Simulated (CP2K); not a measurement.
# A workflow on C2ClF2O+ (SMILES [O+]#CC(F)(F)Cl)

We compute a geometry optimisation (PM3), then the harmonic vibrations, then a saddle-point search, then vibrational wavenumbers of C2ClF2O+. 

The results are computed with CP2K 2026.2.

3 further runs of the same task are left out: 2 that didn't finish, 1 set aside as unsound or not needed.

## (1) Starting point

C2ClF2O+ has 6 atoms, charge +1, and is taken as a singlet. As SMILES, `[O+]#CC(F)(F)Cl`. The coordinates come from a GFN2-xTB relaxation. The run starts from this shape.

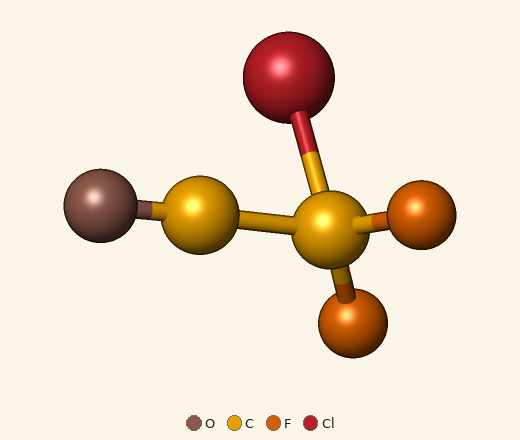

Viewed from a chosen angle; oxygen brown, carbon amber, fluorine orange, chlorine red.

## (2) A structure relaxation at PM3 (run 1)

Input file gas.inp:

```
&FORCE_EVAL
   METHOD QUICKSTEP
   &DFT
      CHARGE 1
      MULTIPLICITY 1
      &QS
         METHOD PM3
         EPS_DEFAULT 1.0E-10
         &SE
            &COULOMB
               CUTOFF [angstrom] 50
               RC_RANGE [angstrom] 0
            &END COULOMB
            &EXCHANGE
               CUTOFF [angstrom] 50
               RC_RANGE [angstrom] 0
            &END EXCHANGE
         &END SE
      &END QS
      ! cluster boundary conditions
      &POISSON
         PERIODIC NONE
         POISSON_SOLVER ANALYTIC
      &END POISSON
      ! self-consistent field
      &SCF
         SCF_GUESS ATOMIC
         EPS_SCF 1.0E-07
         MAX_SCF 100
         &DIAGONALIZATION
            ALGORITHM STANDARD
         &END DIAGONALIZATION
         &MIXING
            METHOD DIRECT_P_MIXING
            ALPHA 0.4
         &END MIXING
      &END SCF
      ! extra output
      &PRINT
         &MOMENTS
            PERIODIC F
            REFERENCE COM
            MAX_MOMENT 1
         &END MOMENTS
         &MULLIKEN OFF
         &END MULLIKEN
         &HIRSHFELD OFF
         &END HIRSHFELD
      &END PRINT
   &END DFT
   ! structure
   &SUBSYS
      ! vacuum box
      &CELL
         ABC [angstrom] 12.2 12.6 13.1
         PERIODIC NONE
      &END CELL
      &COORD
         O      0.152810    -1.352770     1.558570
         C      0.117880    -0.668960     0.673010
         C      0.092480     0.206810    -0.500500
         F     -0.517740    -0.233070    -1.560650
         F      1.192890     0.833800    -0.797770
         Cl    -1.038320     1.214200     0.627340
      &END COORD
      &TOPOLOGY
         &CENTER_COORDINATES
         &END CENTER_COORDINATES
      &END TOPOLOGY
   &END SUBSYS
&END FORCE_EVAL

! ionic moves
&MOTION
   &GEO_OPT
      OPTIMIZER BFGS
      MAX_ITER 100
      MAX_FORCE 1.0E-04
      RMS_FORCE 6.7E-05
   &END GEO_OPT
   &PRINT
      &TRAJECTORY
         &EACH
            GEO_OPT 1
         &END EACH
      &END TRAJECTORY
      &FORCES ON
         &EACH
            GEO_OPT 1
         &END EACH
      &END FORCES
      &RESTART OFF
      &END RESTART
      &RESTART_HISTORY OFF
      &END RESTART_HISTORY
   &END PRINT
&END MOTION

&GLOBAL
   PROJECT_NAME gas
   RUN_TYPE GEO_OPT
   PRINT_LEVEL LOW
&END GLOBAL
```

Started as:

```
$ OMP_NUM_THREADS=1 cp2k.psmp -i gas.inp -o gas.out
```

What it wrote (excerpt; [...] marks lines left out):

```text
CP2K| version string:                                       CP2K version 2026.2
[...]
 GLOBAL| Method name                                                        CP2K
[...]
 GLOBAL| Run type                                                        GEO_OPT
[...]
                             - Atoms:                                          6
[...]
                             - Spherical basis functions:                     24
[...]
 Number of electrons:                                                         34
[...]
     1 P_Mix/Diag. 0.40E+00    0.0     0.82946983       -57.0757022454 -5.71E+01
[...]
  *** SCF run converged in    22 steps ***
[...]
 ENERGY| Total FORCE_EVAL ( QS ) energy [hartree]            -63.120376064278531
[...]
 OPT| Step number                                                              0
[...]
 OPT| Total energy [hartree]                                      -63.1203760643
[...]
 OPT| Step number                                                             10
[...]
 OPT| Total energy [hartree]                                      -63.1446616321
[...]
 OPT| Step number                                                             11
[...]
 OPT| Total energy [hartree]                                      -63.1446617201
[...]
 ***                    GEOMETRY OPTIMIZATION COMPLETED                      ***
[...]
    14 DIIS/Diag.  0.34E-07    0.0     0.00000003       -63.1446617201 -1.42E-14
  *** SCF run converged in    14 steps ***
  Core-core repulsion energy [eV]:                           2818.65641127498066
  Core Hamiltonian energy [eV]:                             -2795.84039511875744
  Two-electron integral energy [eV]:                        -3482.13928942916073
  Electronic energy [eV]:                                   -4536.91003983333758
  Total energy [eV]:                                        -1718.25362855835692
  Atomic reference energy [eV]:                              1722.33045236310204
  Heat of formation [kcal/mol]:                                94.01379780024300
[...]
 SE_DIPOLE| Moment [Debye]         -0.45075046       3.27429710      -3.58241247
 SE_DIPOLE| Derivative [a.u.]       0.00000000       0.00000000       0.00000000
 ENERGY| Total FORCE_EVAL ( QS ) energy [hartree]            -63.144661720111742
[...]
```

Wall time 0.62 s (1 thread of Arm Neoverse V1, shared host).

The path in brief:

| step | energy from the first frame kept (eV) | largest force (eV/Å) |
| --- | --- | --- |
| 1 | 0.0000 | 2.9610 |
| 2 | -0.1528 | 0.5657 |
| 3 | -0.2199 | 0.7378 |
| 4 | -0.2614 | 0.3358 |
| 5 | -0.2686 | 0.7978 |
| 6 | -0.2716 | 0.1046 |
| 7 | -0.2721 | 0.1136 |
| 8 | -0.2723 | 0.0535 |
| 9 | -0.2723 | 0.0277 |
| 10 | -0.2723 | 0.0061 |
| 11 | -0.2723 | 0.0040 |
| 12 | -0.2723 | 0.0040 |

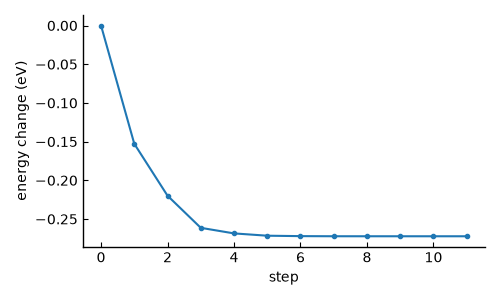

Energy along the run.

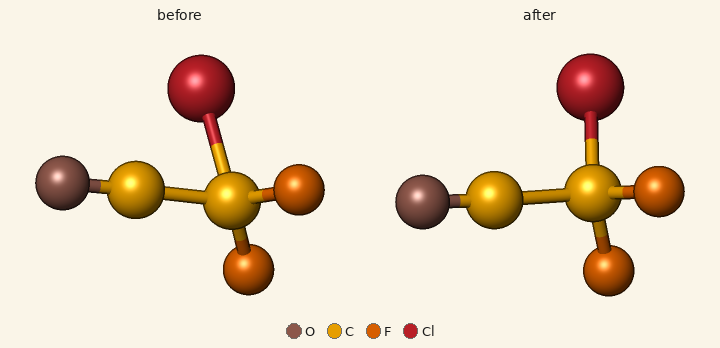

Before and after, at one scale.

After the run. Bond lengths: O1–C2 1.122 Å, C2–C3 1.568 Å, C3–F4 1.339 Å, C3–F5 1.339 Å, C3–Cl6 1.816 Å. Angles: O1–C2–C3 177.3°, C2–C3–F4 109.2°, C2–C3–F5 109.2°, C2–C3–Cl6 105.8°, F4–C3–F5 106.0°, F4–C3–Cl6 113.3°, F5–C3–Cl6 113.3°.

## (3) Vibrational wavenumbers at PM3 (run 2)

Input file calc.inp:

```
&GLOBAL
    PROJECT calc
    RUN_TYPE VIBRATIONAL_ANALYSIS
    PRINT_LEVEL LOW
&END GLOBAL
&FORCE_EVAL
    METHOD QS
    &DFT
        CHARGE 1
        MULTIPLICITY 1
        &QS
            METHOD PM3
            EPS_DEFAULT 1.0E-10
            &SE
                &COULOMB
                    CUTOFF [angstrom] 50
                    RC_RANGE [angstrom] 0
                &END COULOMB
                &EXCHANGE
                    CUTOFF [angstrom] 50
                    RC_RANGE [angstrom] 0
                &END EXCHANGE
            &END SE
        &END QS
        &POISSON
            PERIODIC NONE
            POISSON_SOLVER ANALYTIC
        &END POISSON
        &SCF
            SCF_GUESS ATOMIC
            EPS_SCF 1.0E-08
            MAX_SCF 100
            &DIAGONALIZATION
                ALGORITHM STANDARD
            &END DIAGONALIZATION
            &MIXING
                METHOD DIRECT_P_MIXING
                ALPHA 0.4
            &END MIXING
        &END SCF
        &PRINT
            &MOMENTS
                PERIODIC F
                REFERENCE COM
                MAX_MOMENT 1
            &END MOMENTS
            &MULLIKEN OFF
            &END MULLIKEN
            &HIRSHFELD OFF
            &END HIRSHFELD
        &END PRINT
    &END DFT
    &SUBSYS
        &CELL
            ABC [angstrom] 12.3 13.1 13
            PERIODIC NONE
        &END CELL
        &COORD
            O      6.339354     4.787679     8.059362
            C      6.216326     5.558645     7.253474
            C      6.001194     6.673437     6.172708
            F      5.492301     6.119430     5.064844
            F      7.189741     7.179916     5.820440
            Cl     4.897347     7.896642     6.935429
        &END COORD
        &TOPOLOGY
            &CENTER_COORDINATES
            &END CENTER_COORDINATES
        &END TOPOLOGY
    &END SUBSYS
&END FORCE_EVAL
&VIBRATIONAL_ANALYSIS
    DX 0.005
    INTENSITIES T
    NPROC_REP 1
    &PRINT
        &PROGRAM_RUN_INFO ON
        &END PROGRAM_RUN_INFO
    &END PRINT
&END VIBRATIONAL_ANALYSIS
```

Started as:

```
$ OMP_NUM_THREADS=1 cp2k.psmp -i calc.inp -o calc.out
```

What it wrote (excerpt; [...] marks lines left out):

```text
CP2K| version string:                                       CP2K version 2026.2
[...]
 GLOBAL| Method name                                                        CP2K
[...]
 GLOBAL| Run type                                           VIBRATIONAL_ANALYSIS
[...]
                             - Atoms:                                          6
[...]
                             - Spherical basis functions:                     24
[...]
  Dipole moment [Debye]
    X=    0.00014418 Y=   -0.00055313 Z=    0.00266674     Total=     0.00272732
 VIB|
[...]
 VIB|Frequency (cm^-1)  1.4337797416E+02    2.0575323702E+02    3.3433190704E+02
 VIB|IR int (KM/Mole)   6.3798513189E-01    2.7527544894E+00    5.5229706617E+00
[...]
 VIB|Frequency (cm^-1)  6.1579493159E+02    6.5554586256E+02    7.3834613982E+02
 VIB|IR int (KM/Mole)   2.1850240930E+00    6.2274201306E+01    1.5208106148E+02
[...]
 VIB|Frequency (cm^-1)  1.3843529552E+03    1.5518647663E+03    2.4168471701E+03
 VIB|IR int (KM/Mole)   1.6877520193E+02    1.3157115520E+02    4.3266622176E+01
[...]
```

It took 1.8 s on 1 thread of Arm Neoverse V1, shared host.

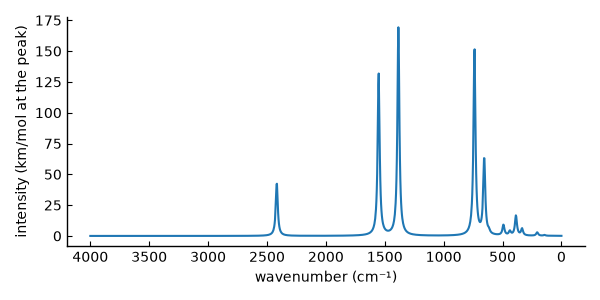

Harmonic infrared spectrum, unscaled, lines broadened by 10 cm⁻¹.

(Part 1 of 2 ends here.)
